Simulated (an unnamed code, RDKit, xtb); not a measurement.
**C5H7F2NS: which of the isomers drawn lies lowest?**

A sample of isomers of C5H7F2NS is drawn. Aim: find which of them has the lowest free energy at 298.15 K, then its properties. The sample is small against all isomers, and the most stable one of this formula need not be in it.

The funnel: GFN2-xTB relaxations, single points with a density functional, relaxations at PBE-D3(BJ)/def2-SVP, harmonic vibrations (at GFN2-xTB), and a last energy at a higher level. All values are calculated.

**1. Drawing up candidates**

Isomers were taken from a list of plausible structures; this is a sample, not all of them. That gives 5 candidates.

```tsv
label	SMILES	spin
c190	C[C@@H](F)S[C@@](C)(F)C#N	singlet
c335	FC(F)[C@@H]1CCC(=S)N1	singlet
c504	NC(=S)/C=C/CC(F)F	singlet
c699	N=CC1(SC(F)F)CC1	singlet
c782	CCS[C@H](C#N)C(F)F	singlet
```

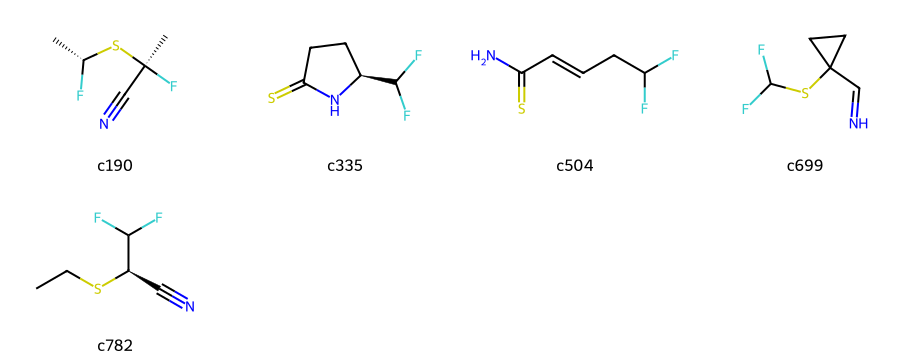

Structural formulas of the candidates.

Candidates are built by distance geometry, with a force field where one applies, in up to four conformers (letters a to d).

**2. Search with GFN2-xTB**

All 19 starts are relaxed the same way. One of them, c190c (taken from a list of plausible isomers, embedded by distance geometry and MMFF94), in full:

The input, start.xyz:

```xyz
16
c190c
C      1.776644    -0.264157     0.743603
C      0.617444     0.258585    -0.118939
C     -1.542636    -1.312613     0.614112
C     -2.247148    -2.667228     0.507112
C     -2.540015    -0.214581     0.610147
F      1.086996     0.982145    -1.166460
F     -0.886969    -1.301509     1.753036
N     -3.346418     0.621505     0.683249
S     -0.345332    -1.111500    -0.806687
H      1.463512    -0.804901     1.610704
H      2.346718     0.647501     1.059110
H      2.456502    -0.836355     0.086575
H     -0.035613     0.934660     0.480275
H     -2.842762    -2.800389    -0.449483
H     -1.455881    -3.491854     0.537680
H     -2.938264    -2.851084     1.316853
```

Launch:

```bash
$ xtb start.xyz --gfn 2 --opt
```

The log of the run, shortened:

```text
* xtb version 6.7.1
[...]
          :  # basis functions                  49          :
[...]
          :  # electrons                        52          :
[...]
          :  Hamiltonian                  GFN2-xTB          :
[...]
          :  net charge                          0          :
          :  unpaired electrons                  0          :
[...]
   *** convergence criteria satisfied after 12 iterations ***
[...]
   *** GEOMETRY OPTIMIZATION CONVERGED AFTER 15 ITERATIONS ***
[...]
   *** convergence criteria satisfied after 3 iterations ***
[...]
         ::                     SUMMARY                     ::
         :::::::::::::::::::::::::::::::::::::::::::::::::::::
         :: total energy             -29.854877823565 Eh    ::
         :: gradient norm              0.000369109274 Eh/a0 ::
         :: HOMO-LUMO gap              3.561040918986 eV    ::
         ::.................................................::
         :: SCC energy               -30.158129633983 Eh    ::
         :: -> isotropic ES            0.036698870527 Eh    ::
         :: -> anisotropic ES          0.002705292632 Eh    ::
         :: -> anisotropic XC          0.016961270179 Eh    ::
         :: -> dispersion             -0.012049876601 Eh    ::
         :: repulsion energy           0.303251810419 Eh    ::
         :: add. restraining           0.000000000000 Eh    ::
         :: total charge              -0.000000000000 e     ::
         :::::::::::::::::::::::::::::::::::::::::::::::::::::
[...]
        26        2.0000           -0.4029294             -10.9643 (HOMO)
        27                         -0.2720635              -7.4032 (LUMO)
[...]
     #   Z          covCN         q      C6AA      α(0)
     1   6          3.781    -0.118    22.777     6.799
     2   6          3.649     0.192    17.843     6.068
     3   6          3.703     0.220    17.301     5.947
     4   6          3.795    -0.112    22.650     6.777
     5   6          1.976     0.107    28.420     8.609
     6   9          0.808    -0.229    11.540     4.013
     7   9          0.804    -0.236    11.616     4.026
     8   7          0.911    -0.178    24.851     7.210
     9  16          2.114    -0.140   146.930    20.401
    10   1          0.925     0.070     2.085     2.258
    11   1          0.925     0.068     2.112     2.273
    12   1          0.925     0.072     2.065     2.247
    13   1          0.924     0.056     2.243     2.342
    14   1          0.925     0.072     2.061     2.245
[...]
     #   Z sym  total        # sym  WBO       # sym  WBO       # sym  WBO
 ---------------------------------------------------------------------------
     1   6      3.986 --     2      1.015    12      0.981    10      0.981
                            11      0.974
     2   6      3.896 --     1      1.015    13      0.956     6      0.956
                             9      0.945
     3   6      3.905 --     5      1.015     4      0.981     9      0.925
                             7      0.922
     4   6      3.981 --     3      0.981    14      0.979    15      0.976
                            16      0.975
     5   6      3.950 --     8      2.864     3      1.015
     6   9      1.048 --     2      0.956
     7   9      1.039 --     3      0.922
     8   7      3.027 --     5      2.864
     9  16      2.115 --     2      0.945     3      0.925
[...]
molecular dipole:
                 x           y           z       tot (Debye)
 q only:        0.060      -0.935       0.363
   full:        0.241      -1.039       0.580       3.087
molecular quadrupole (traceless):
[...]
          | TOTAL ENERGY              -29.854877823565 Eh   |
          | GRADIENT NORM               0.000369109274 Eh/α |
          | HOMO-LUMO GAP               3.561040918986 eV   |
           -------------------------------------------------
[...]
```

**3. Distinct minima at GFN2-xTB**

19 of the 19 relaxations converged. 19 distinct structures remain:

```tsv
label	start	SMILES after	spin	energy (kcal/mol)
c335b	drawn	FC(F)[C@@H]1CCC(=S)N1	singlet	0.0
c335a	drawn	FC(F)[C@@H]1CCC(=S)N1	singlet	1.2
c335c	drawn	FC(F)[C@@H]1CCC(=S)N1	singlet	1.9
c504d	drawn	NC(=S)/C=C/CC(F)F	singlet	26.7
c504c	drawn	NC(=S)/C=C/CC(F)F	singlet	27.5
c504a	drawn	NC(=S)/C=C/CC(F)F	singlet	28.0
c504b	drawn	NC(=S)/C=C/CC(F)F	singlet	28.2
c782d	drawn	CCS[C@H](C#N)C(F)F	singlet	41.6
c782c	drawn	CCS[C@H](C#N)C(F)F	singlet	42.9
c782a	drawn	CCS[C@H](C#N)C(F)F	singlet	43.1
c190c	drawn	C[C@@H](F)S[C@@](C)(F)C#N	singlet	44.0
c190b	drawn	C[C@@H](F)S[C@@](C)(F)C#N	singlet	44.6
c190a	drawn	C[C@@H](F)S[C@@](C)(F)C#N	singlet	44.6
c782b	drawn	CCS[C@H](C#N)C(F)F	singlet	45.1
c190d	drawn	C[C@@H](F)S[C@@](C)(F)C#N	singlet	47.2
c699c	drawn	N=CC1(SC(F)F)CC1	singlet	50.8
c699d	drawn	N=CC1(SC(F)F)CC1	singlet	51.2
c699a	drawn	N=CC1(SC(F)F)CC1	singlet	52.5
c699b	drawn	N=CC1(SC(F)F)CC1	singlet	52.7
```

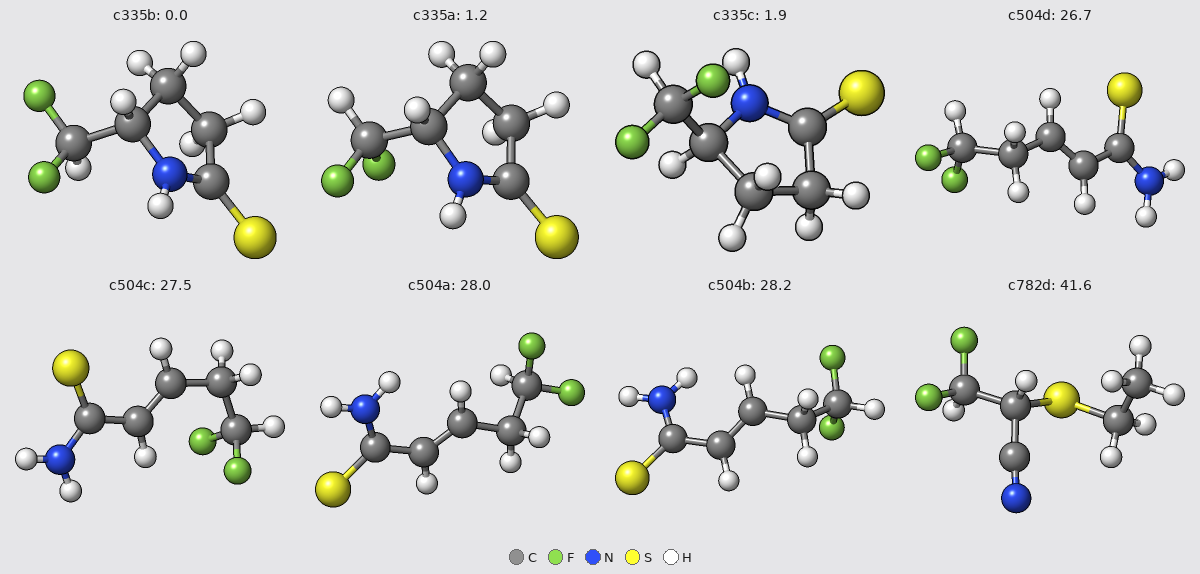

The 8 lowest minima that did not fall apart, with their GFN2-xTB energies in kcal/mol.

**4. Second filter: single points**

A choice of the minima (the low ones first, few conformers of a pattern, up to a cap) and the lowest that fell apart get a single point at r2SCAN-D4/def2-SVP on the tight-binding geometry, and one at HF/STO-3G for comparison. The lowest singlets are also tried as triplets at the same geometry (label ending in t). Within 30 kcal/mol but not screened, among others: c335c, c504a, c504b. The first, c335b:

The input, input.yaml:

```yaml
crystal:
  periodic: [false, false, false]
  atoms:
    - {symbol: C, position_ang: [-1.408839, 0.730553, -1.975354]}
    - {symbol: C, position_ang: [-1.365831, 0.710730, -0.437353]}
    - {symbol: C, position_ang: [0.054186, 0.960441, 0.094887]}
    - {symbol: C, position_ang: [0.620257, -0.444760, 0.330115]}
    - {symbol: C, position_ang: [-0.594817, -1.327225, 0.422757]}
    - {symbol: F, position_ang: [-2.668351, 0.482242, -2.405756]}
    - {symbol: F, position_ang: [-1.076516, 1.954932, -2.441920]}
    - {symbol: N, position_ang: [-1.670314, -0.608426, 0.053193]}
    - {symbol: S, position_ang: [-0.634848, -2.887138, 0.883448]}
    - {symbol: H, position_ang: [-0.740053, -0.010474, -2.438516]}
    - {symbol: H, position_ang: [-2.094608, 1.445887, -0.079029]}
    - {symbol: H, position_ang: [0.647533, 1.545391, -0.605039]}
    - {symbol: H, position_ang: [-0.003443, 1.505886, 1.035722]}
    - {symbol: H, position_ang: [1.221654, -0.514740, 1.234690]}
    - {symbol: H, position_ang: [1.240982, -0.785172, -0.501485]}
    - {symbol: H, position_ang: [-2.580247, -1.028161, -0.054400]}
basis:
  gaussian:
    orbitals: def2-SVP
scf:
  lower_state_search: off
hamiltonian:
  xc: r2scan
  dispersion: d4
```

Launch:

```bash
$ dft run input.yaml --threads 4 --pin off --max-ram 7830MiB --events-out events.jsonl --progress --plain --runs-dir runs
```

The log of the run, shortened:

```text
Warning: RAYON_NUM_THREADS=4 ignored (pool sized by the plan → 4); use --threads N
Functional definition: r2SCAN
  name "r2SCAN"
[...]
1869 factors; their error is unknown
[...]
mean field -23039.10322399 eV, -846.6714270165 hartree, gradient 7.1e-6 eV, S^2 0.000000; 0 other end points of the search recorded, 0 dependent functions left out
reference -23039.10323346 eV, -846.6714273644 hartree; 39, 39 occupied and 126, 126 virtual orbitals, 1869 factors
Total energy: -23039.22224087 eV, -846.6758008063 hartree
Checks for a lower state left out: stability, starts, cluster_reference, orbital_swaps, neighbouring_geometries, increment
```

Run time: 3.3 s. Hardware: 4 threads of Arm Neoverse V1, shared host; peak memory 0.24 GiB.

Relative energies in kcal/mol, each column from its lowest structure that stays in one piece:

```tsv
label	SMILES	spin	GFN2-xTB	HF/STO-3G	r2SCAN-D4/def2-SVP
c335a	FC(F)[C@@H]1CCC(=S)N1	singlet	1.2	0.2	0.0
c335b	FC(F)[C@@H]1CCC(=S)N1	singlet	0.0	0.0	0.0
c504c	NC(=S)/C=C/CC(F)F	singlet	27.5	47.7	15.8
c504d	NC(=S)/C=C/CC(F)F	singlet	26.7	46.8	16.0
c335at	FC(F)[C@@H]1CCC(=S)N1	triplet	–	–	75.2
c504ct	NC(=S)/C=C/CC(F)F	triplet	–	–	76.7
```

**5. Relaxing the best candidates**

3 candidates are relaxed at PBE-D3(BJ)/def2-SVP (chosen among the lowest in one piece, one conformer a pattern, with other spins of them). The first, c335a:

The input, input.yaml:

```yaml
crystal:
  periodic: [false, false, false]
  atoms:
    - {symbol: C, position_ang: [-2.021525, 1.261567, -1.391834]}
    - {symbol: C, position_ang: [-1.869714, 0.726775, 0.044193]}
    - {symbol: C, position_ang: [-0.396287, 0.639183, 0.477786]}
    - {symbol: C, position_ang: [-0.013430, -0.820971, 0.210970]}
    - {symbol: C, position_ang: [-1.327679, -1.549750, 0.177586]}
    - {symbol: F, position_ang: [-1.380298, 0.471704, -2.278552]}
    - {symbol: F, position_ang: [-3.329044, 1.262078, -1.749066]}
    - {symbol: "N", position_ang: [-2.316720, -0.638877, 0.140106]}
    - {symbol: S, position_ang: [-1.550873, -3.161193, 0.196859]}
    - {symbol: H, position_ang: [-1.639761, 2.287892, -1.508000]}
    - {symbol: H, position_ang: [-2.469477, 1.380206, 0.688415]}
    - {symbol: H, position_ang: [-0.318802, 0.861050, 1.541380]}
    - {symbol: H, position_ang: [0.229797, 1.340595, -0.070010]}
    - {symbol: H, position_ang: [0.651268, -1.235393, 0.966322]}
    - {symbol: H, position_ang: [0.468525, -0.940457, -0.762040]}
    - {symbol: H, position_ang: [-3.274131, -0.901719, -0.034237]}
basis:
  gaussian:
    orbitals: def2-SVP
total_charge: 0
hamiltonian:
  xc: pbe
  dispersion: d3bj
scf:
  lower_state_search: off
relax:
  f_tol: 0.006
```

Launch:

```bash
$ dft run input.yaml --threads 4 --pin off --max-ram 7830MiB --events-out events.jsonl --progress --plain --runs-dir runs
```

The log of the run, shortened:

```text
Warning: RAYON_NUM_THREADS=4 ignored (pool sized by the plan → 4); use --threads N
[...]
Functional definition: PBE
  name "PBE"
[...]
1869 factors; their error is unknown
[...]
mean field -23027.67111849 eV, -846.2513048886 hartree, gradient 9.6e-6 eV, S^2 0.000000; 0 other end points of the search recorded, 0 dependent functions left out
[...]
reference -23027.67115186 eV, -846.2513061147 hartree; 39, 39 occupied and 126, 126 virtual orbitals, 1869 factors
relax step   1: F+E_penalty+E_count = -23028.12438740 eV  Δ(F+E_penalty+E_count) = +0.000e0 eV  max|allowed force component| = 1.148e0 eV/Å  Δτ_max = 0.0000 Å  (21 SCF iters, accepted)
[...]
relax step   6: F+E_penalty+E_count = -23028.22787442 eV  Δ(F+E_penalty+E_count) = -4.192e-4 eV  max|allowed force component| = 2.124e-2 eV/Å  Δτ_max = 0.0263 Å  (22 SCF iters, accepted)
[...]
Atom 7 at    -2.324061    -0.621001     0.157576 Å, force     0.001132     0.000121    -0.002112 eV/Å
Atom 8 at    -1.577581    -3.201862     0.193958 Å, force     0.000521    -0.000741     0.000259 eV/Å
Atom 9 at    -1.704363     2.323454    -1.515040 Å, force    -0.000797     0.001863     0.004094 eV/Å
Atom 10 at    -2.454774     1.434367     0.677020 Å, force    -0.000777     0.001013     0.000909 eV/Å
Atom 11 at    -0.333113     0.850116     1.572937 Å, force    -0.000706    -0.000512     0.000870 eV/Å
Atom 12 at     0.263673     1.379144    -0.025605 Å, force     0.001456    -0.000136     0.000568 eV/Å
Atom 13 at     0.680187    -1.266809     0.931465 Å, force     0.000960    -0.000560    -0.000472 eV/Å
Atom 14 at     0.442722    -0.945600    -0.806409 Å, force     0.000293     0.000848    -0.001359 eV/Å
Atom 15 at    -3.298098    -0.892026     0.005501 Å, force    -0.001183     0.003298     0.000707 eV/Å
Dipole moment:     0.099703     1.023552     0.217832 e Å
Checks for a lower state left out: stability, starts, cluster_reference, orbital_swaps, neighbouring_geometries, increment
```

It took 15 s on 4 threads of Arm Neoverse V1, shared host; peak memory 0.24 GiB.

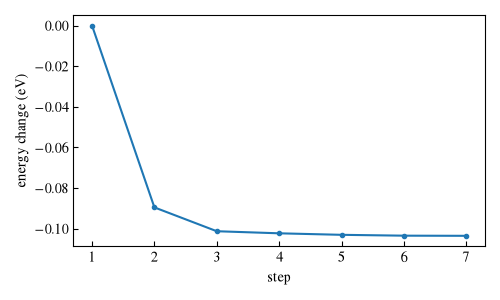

Energy along the run, all evaluated steps.

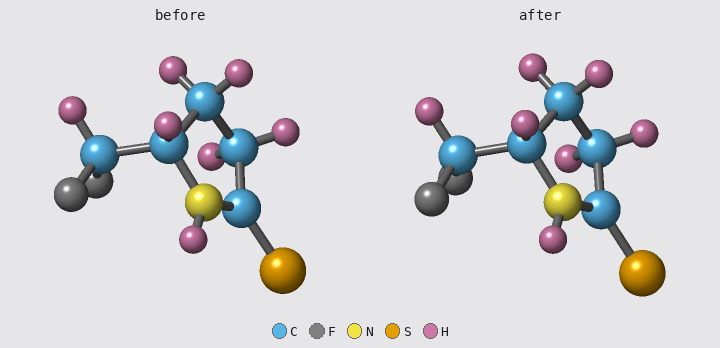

Before and after, at one scale.

After the run. Bond lengths: C1–C2 1.532 Å, C2–C3 1.546 Å, C3–C4 1.540 Å, C4–C5 1.524 Å, C1–F6 1.367 Å, C1–F7 1.369 Å, C2–N8 1.453 Å, C5–N8 1.363 Å, C5–S9 1.651 Å, C1–H10 1.115 Å, C2–H11 1.112 Å, C3–H12 1.108 Å, C3–H13 1.107 Å, C4–H14 1.106 Å, C4–H15 1.109 Å, N8–H16 1.022 Å. Some angles: C1–C2–C3 113.5°, C1–C2–N8 111.2°, C3–C2–N8 102.3°, C2–C1–F6 110.5°, C2–C1–F7 109.2°, F6–C1–F7 107.9°, C2–C3–C4 103.9°, C3–C4–C5 104.8°, C4–C5–N8 106.7°, C4–C5–S9 127.5°.

**6. The relaxed candidates**

```tsv
label	spin	r2SCAN-D4/def2-SVP (kcal/mol)	PBE-D3(BJ)/def2-SVP, relaxed (kcal/mol)	time
c335a	singlet	0.0	0.0	15 s
c504c	singlet	15.8	14.9	12 s
c335at	triplet	75.2	64.6	87 s
```

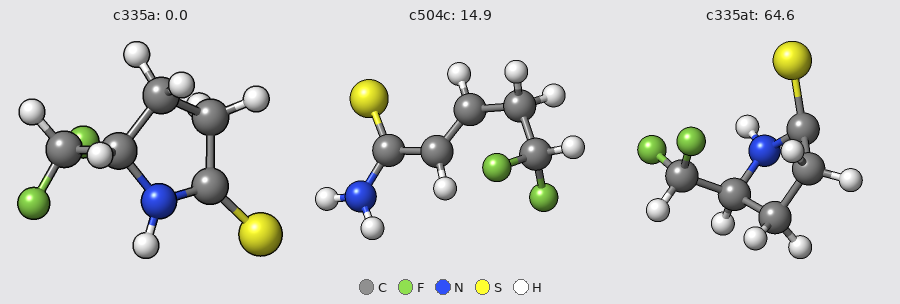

The relaxed structures, with energies at PBE-D3(BJ)/def2-SVP in kcal/mol.

**7. Harmonic analysis of the finalists**

The lowest few in one piece go on as finalists. In this search the thermal terms come from GFN2-xTB at its own nearest minimum. The first, c335a:

The input, start.xyz:

```xyz
16
c335a
C     -2.022257     1.260043    -1.404434
C     -1.861567     0.750602     0.031508
C     -0.387929     0.644240     0.486110
C     -0.015266    -0.821647     0.196233
C     -1.343708    -1.567946     0.188873
F     -1.284662     0.497923    -2.267044
F     -3.337354     1.159693    -1.772770
N     -2.324061    -0.621001     0.157576
S     -1.577581    -3.201862     0.193958
H     -1.704363     2.323454    -1.515040
H     -2.454774     1.434367     0.677020
H     -0.333113     0.850116     1.572937
H      0.263673     1.379144    -0.025605
H      0.680187    -1.266809     0.931465
H      0.442722    -0.945600    -0.806409
H     -3.298098    -0.892026     0.005501
```

Launch:

```bash
$ xtb start.xyz --gfn 2 --ohess tight
```

The log of the run, shortened:

```text
* xtb version 6.7.1
[...]
          :  # basis functions                  49          :
[...]
          :  # electrons                        52          :
[...]
          :  Hamiltonian                  GFN2-xTB          :
[...]
          :  net charge                          0          :
          :  unpaired electrons                  0          :
[...]
   *** convergence criteria satisfied after 12 iterations ***
[...]
   *** GEOMETRY OPTIMIZATION CONVERGED AFTER 9 ITERATIONS ***
[...]
   *** convergence criteria satisfied after 3 iterations ***
[...]
         ::                     SUMMARY                     ::
         :::::::::::::::::::::::::::::::::::::::::::::::::::::
         :: total energy             -29.923167099965 Eh    ::
         :: gradient norm              0.000183051399 Eh/a0 ::
         :: HOMO-LUMO gap              2.287253674834 eV    ::
         ::.................................................::
         :: SCC energy               -30.178589546325 Eh    ::
         :: -> isotropic ES            0.043512935039 Eh    ::
         :: -> anisotropic ES          0.001065655409 Eh    ::
         :: -> anisotropic XC         -0.000979524961 Eh    ::
         :: -> dispersion             -0.012648879396 Eh    ::
         :: repulsion energy           0.255422446360 Eh    ::
         :: add. restraining           0.000000000000 Eh    ::
         :: total charge              -0.000000000000 e     ::
         :::::::::::::::::::::::::::::::::::::::::::::::::::::
[...]
        26        2.0000           -0.3478451              -9.4653 (HOMO)
        27                         -0.2637899              -7.1781 (LUMO)
[...]
molecular dipole:
                 x           y           z       tot (Debye)
 q only:        0.508       1.980       0.755
   full:        0.431       2.384       0.711       6.418
molecular quadrupole (traceless):
[...]
          | TOTAL ENERGY              -29.923167099965 Eh   |
          | TOTAL ENTHALPY            -29.796142575801 Eh   |
          | TOTAL FREE ENERGY         -29.840510750089 Eh   |
          | GRADIENT NORM               0.000183075633 Eh/α |
[...]
```

**8. Thermal terms of the finalists**

As xtb prints them, at 298.15 K, with its own treatment of low modes:

```tsv
label	SMILES	spin	lowest mode (cm⁻¹)	zero-point (kcal/mol)	G − E (kcal/mol)
c335a	FC(F)[C@@H]1CCC(=S)N1	singlet	54	73.6	51.9
c504c	NC(=S)/C=C/CC(F)F	singlet	31	71.4	48.7
c335at	[F][CH]([F])[CH]1[CH2][CH2][C]([S])[NH]1 ‡	triplet	47	72.6	50.8
```

‡ marks the bonded skeleton alone, with all bonds drawn single: no Lewis structure was assigned that passes a check against the bond lengths.

**9. The final energy**

Each finalist gets a single point at CCSD(T)/def2-SVP + MP2/def2-TZVPP - MP2/def2-SVP.

c335a, CCSD(T)/def2-SVP:

The input, input.yaml:

```yaml
crystal:
  periodic: [false, false, false]
  atoms:
    - {symbol: C, position_ang: [-2.022257, 1.260043, -1.404434]}
    - {symbol: C, position_ang: [-1.861567, 0.750602, 0.031508]}
    - {symbol: C, position_ang: [-0.387929, 0.644240, 0.486110]}
    - {symbol: C, position_ang: [-0.015266, -0.821647, 0.196233]}
    - {symbol: C, position_ang: [-1.343708, -1.567946, 0.188873]}
    - {symbol: F, position_ang: [-1.284662, 0.497923, -2.267044]}
    - {symbol: F, position_ang: [-3.337354, 1.159693, -1.772770]}
    - {symbol: "N", position_ang: [-2.324061, -0.621001, 0.157576]}
    - {symbol: S, position_ang: [-1.577581, -3.201862, 0.193958]}
    - {symbol: H, position_ang: [-1.704363, 2.323454, -1.515040]}
    - {symbol: H, position_ang: [-2.454774, 1.434367, 0.677020]}
    - {symbol: H, position_ang: [-0.333113, 0.850116, 1.572937]}
    - {symbol: H, position_ang: [0.263673, 1.379144, -0.025605]}
    - {symbol: H, position_ang: [0.680187, -1.266809, 0.931465]}
    - {symbol: H, position_ang: [0.442722, -0.945600, -0.806409]}
    - {symbol: H, position_ang: [-3.298098, -0.892026, 0.005501]}
basis:
  gaussian:
    orbitals: def2-SVP
correlation:
  method: ccsd_t
  frozen_orbitals: {F: 1, S: 5, C: 1, H: 0, "N": 1}
```

Launch:

```bash
$ dft run input.yaml --threads 4 --pin off --max-ram 7830MiB --events-out events.jsonl --progress --plain --runs-dir runs
```

The log of the run, shortened:

```text
Warning: RAYON_NUM_THREADS=4 ignored (pool sized by the plan → 4); use --threads N
Functional definition: HF
  name "HF"
[...]
1656 factors; integrals over basis functions are off by at most 1.3e-3 eV
[...]
mean field -22961.20808643 eV, -843.8088335103 hartree, gradient 4.5e-6 eV, S^2 0.000000; 0 other end points of the search recorded, 0 dependent functions left out
13 core orbitals not correlated: weight in the atoms' cores, before any rotation towards them, 1.000 or more for the frozen orbitals, at most 0.000 for the correlated occupied ones
reference -22961.20808643 eV, -843.8088335103 hartree; 26, 26 occupied and 126, 126 virtual orbitals, 1656 factors
second order -36.28036306 eV of doubles, -0.00000000 eV of singles
cycle   1  -36.82644683 eV  change   -5.5e-1 eV  update   1.5e-1
[...]
cycle  10  -37.96709295 eV  change   -5.4e-6 eV  update   3.8e-5
perturbative correction -1.21611266 eV, -0.0446913161 hartree
Total energy: -23000.39129204 eV, -845.2487897574 hartree
```

It took 1.7 min on 4 threads of Arm Neoverse V1, shared host; peak memory 2 GiB.

[end of part 1 of 2]
